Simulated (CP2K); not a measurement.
# SnNH2ClF (SMILES [NH2][Sn]([F])[Cl]): MNDO

What is the vertical ionisation energy of SnNH2ClF at MNDO? 

The results are computed with CP2K 2026.2.

6 further runs of the same task are left out: 3 that didn't finish, 3 set aside as unsound or not needed.

### 1 The structure to begin with

The species is SnNH2ClF (6 atoms), meant as a doublet with charge 0. As SMILES, `[NH2][Sn]([F])[Cl]`. Geometry: a GFN2-xTB relaxation, a rough one for these elements and not checked as a minimum. This is one conformer, not always the lowest.

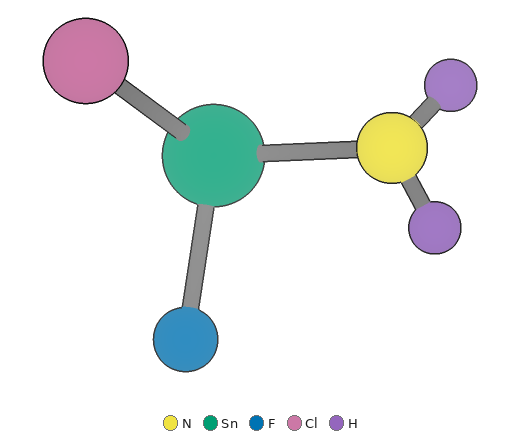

Viewed from a chosen angle; nitrogen yellow, tin teal, fluorine blue, chlorine pink, hydrogen purple.

### 2 The energy at MNDO

File molecule.xyz:

```xyz
6

N      0.012260     1.001780    -0.548420
Sn    -0.651530    -0.787880     0.524290
F      0.523950    -2.167390    -0.534410
Cl     0.391190    -0.621820     2.678780
H     -0.625730     1.786280    -0.638140
H      0.349860     0.789030    -1.482090
```

File molecule.inp:

```
&GLOBAL
  PROJECT molecule
  RUN_TYPE ENERGY
  PRINT_LEVEL MEDIUM
&END GLOBAL

&FORCE_EVAL
  METHOD Quickstep
  &DFT
    CHARGE 0
    MULTIPLICITY 2
    SPIN_POLARIZED T
    ! Quickstep
    &QS
      METHOD MNDO
      EPS_DEFAULT 1.0E-10
      &SE
        &COULOMB
          CUTOFF [angstrom] 50
          RC_RANGE [angstrom] 0
        &END COULOMB
        &EXCHANGE
          CUTOFF [angstrom] 50
          RC_RANGE [angstrom] 0
        &END EXCHANGE
      &END SE
    &END QS
    ! cluster boundary conditions
    &POISSON
      PERIODIC NONE
      POISSON_SOLVER ANALYTIC
    &END POISSON
    ! SCF settings
    &SCF
      SCF_GUESS ATOMIC
      EPS_SCF 1.0E-06
      MAX_SCF 150
      ADDED_MOS 8
      &DIAGONALIZATION
        ALGORITHM STANDARD
      &END DIAGONALIZATION
      &MIXING
        METHOD DIRECT_P_MIXING
        ALPHA 0.4
      &END MIXING
    &END SCF
    ! extra output
    &PRINT
      &MOMENTS
        PERIODIC F
        REFERENCE COM
        MAX_MOMENT 1
      &END MOMENTS
      &MO ON
        ENERGIES T
        OCCUPATION_NUMBERS T
        NDIGITS 6
        &EACH
          QS_SCF 0
        &END EACH
        ADD_LAST NUMERIC
      &END MO
      &HIRSHFELD OFF
      &END HIRSHFELD
    &END PRINT
  &END DFT
  &SUBSYS
    &CELL
      ABC [angstrom] 9.2 12 12.2
      PERIODIC NONE
    &END CELL
    &TOPOLOGY
      COORD_FILE_NAME molecule.xyz
      COORD_FILE_FORMAT XYZ
      &CENTER_COORDINATES
      &END CENTER_COORDINATES
    &END TOPOLOGY
  &END SUBSYS
&END FORCE_EVAL
```

Run with:

```bash
$ OMP_NUM_THREADS=1 cp2k.psmp molecule.inp > molecule.out
```

The log of the run:

```text
CP2K| version string:                                       CP2K version 2026.2
[...]
 GLOBAL| Method name                                                        CP2K
[...]
 GLOBAL| Run type                                                         ENERGY
[...]
 *** WARNING in qs_environment.F:2191 :: More ADDED_MOs requested for beta ***
 *** spin than available.                                                  ***
 *** WARNING in qs_environment.F:2210 :: More added MOs requested than     ***
 *** available. The full set of unoccupied MOs will be used. Use           ***
 *** 'ADDED_MOS -1' to always use all available MOs and to get rid of this ***
[...]
                             - Atoms:                                          6
[...]
                             - Spherical basis functions:                     18
[...]
 Number of electrons:                                                         13
[...]
     1 P_Mix/Diag. 0.40E+00    0.0     0.48440911       -39.0434597673 -3.90E+01
[...]
    16 DIIS/Diag.  0.35E-06    0.0     0.00000098       -42.8391033082 -2.70E-11
  *** SCF run converged in    16 steps ***
  Core-core repulsion energy [eV]:                           1171.46988437387790
  Core Hamiltonian energy [eV]:                             -1968.57175637424712
  Two-electron integral energy [eV]:                         -737.21882437757438
  Electronic energy [eV]:                                   -2337.18116856303459
  Total energy [eV]:                                        -1165.71128418915646
  Atomic reference energy [eV]:                              1163.13032037546350
  Heat of formation [kcal/mol]:                               -59.51844419370395
[...]
 SE_DIPOLE| Moment [Debye]          2.76017563      -5.16433395       4.35826048
 SE_DIPOLE| Derivative [a.u.]       0.00000000       0.00000000       0.00000000
 ENERGY| Total FORCE_EVAL ( QS ) energy [hartree]            -42.839103308165292
[...]
```

Run time: 0.28 s. Hardware: 1 thread of Arm Neoverse V1, shared host.

### 3 The singlet cation, same level

molecule.xyz is that of step 2.

File gas.inp:

```
&GLOBAL
  PROJECT gas
  RUN_TYPE ENERGY
  PRINT_LEVEL MEDIUM
&END

&FORCE_EVAL
  METHOD QUICKSTEP
  &DFT
    CHARGE 1
    ! Quickstep
    &QS
      METHOD MNDO
      EPS_DEFAULT 1.0E-10
      &SE
        &COULOMB
          CUTOFF [angstrom] 50
          RC_RANGE [angstrom] 0
        &END
        &EXCHANGE
          CUTOFF [angstrom] 50
          RC_RANGE [angstrom] 0
        &END
      &END
    &END
    &POISSON
      PERIODIC NONE
      POISSON_SOLVER ANALYTIC
    &END
    &SCF
      SCF_GUESS ATOMIC
      EPS_SCF 1.0E-06
      MAX_SCF 80
      &DIAGONALIZATION
        ALGORITHM STANDARD
      &END
      &MIXING
        METHOD DIRECT_P_MIXING
        ALPHA 0.4
      &END
    &END
    ! extra output
    &PRINT
      &MOMENTS
        PERIODIC F
        REFERENCE COM
        MAX_MOMENT 1
      &END
      &MO ON
        ENERGIES T
        OCCUPATION_NUMBERS T
        NDIGITS 6
        &EACH
          QS_SCF 0
        &END
        ADD_LAST NUMERIC
      &END
      &HIRSHFELD OFF
      &END
    &END
  &END
  &SUBSYS
    &CELL
      ABC 9.2 12 12.2
      PERIODIC NONE
    &END
    &TOPOLOGY
      COORD_FILE_NAME molecule.xyz
      COORD_FILE_FORMAT XYZ
      &CENTER_COORDINATES
      &END
    &END
  &END
&END
```

Run with:

```bash
$ OMP_NUM_THREADS=1 cp2k.psmp gas.inp > gas.out
```

The log of the run:

```text
CP2K| version string:                                       CP2K version 2026.2
[...]
 GLOBAL| Method name                                                        CP2K
[...]
 GLOBAL| Run type                                                         ENERGY
[...]
                             - Atoms:                                          6
[...]
                             - Spherical basis functions:                     18
[...]
 Number of electrons:                                                         24
[...]
     1 P_Mix/Diag. 0.40E+00    0.0     0.89552477       -38.4611014227 -3.85E+01
[...]
    19 DIIS/Diag.  0.28E-06    0.0     0.00000098       -42.4074084300 -1.83E-11
  *** SCF run converged in    19 steps ***
  Core-core repulsion energy [eV]:                           1171.46988437387790
  Core Hamiltonian energy [eV]:                             -1904.14444806253618
  Two-electron integral energy [eV]:                         -842.57941092398562
  Electronic energy [eV]:                                   -2325.43415352452894
  Total energy [eV]:                                        -1153.96426915065126
  Atomic reference energy [eV]:                              1163.13032037546350
  Heat of formation [kcal/mol]:                               211.37417944655550
[...]
 SE_DIPOLE| Moment [Debye]          3.18771402      -5.52279672       3.61871516
 SE_DIPOLE| Derivative [a.u.]       0.00000000       0.00000000       0.00000000
 ENERGY| Total FORCE_EVAL ( QS ) energy [hartree]            -42.407408430005873
[...]
```

It took 0.28 s on 1 thread of Arm Neoverse V1, shared host.

### 4 Summary of results

At MNDO:

| quantity | value |
| --- | --- |
| doublet SnNH2ClF: total energy | -42.83910 Eh |
| doublet SnNH2ClF: dipole moment | 7.30 D |
| doublet SnNH2ClF: HOMO energy (highest over α and β) | -10.98 eV |
| doublet SnNH2ClF: LUMO energy (lowest over α and β) | -2.88 eV |
| doublet SnNH2ClF: heat of formation | -59.5 kcal/mol |
| singlet cation: total energy | -42.40741 Eh |
| singlet cation: HOMO energy | -17.22 eV |
| singlet cation: heat of formation | 211.4 kcal/mol |
| vertical ionisation energy (to the singlet cation) | 11.747 eV |

What this shows: Removing an electron at fixed nuclei costs 11.75 eV (271 kcal/mol). Only the singlet of the ionised species was computed; a triplet could lie lower.
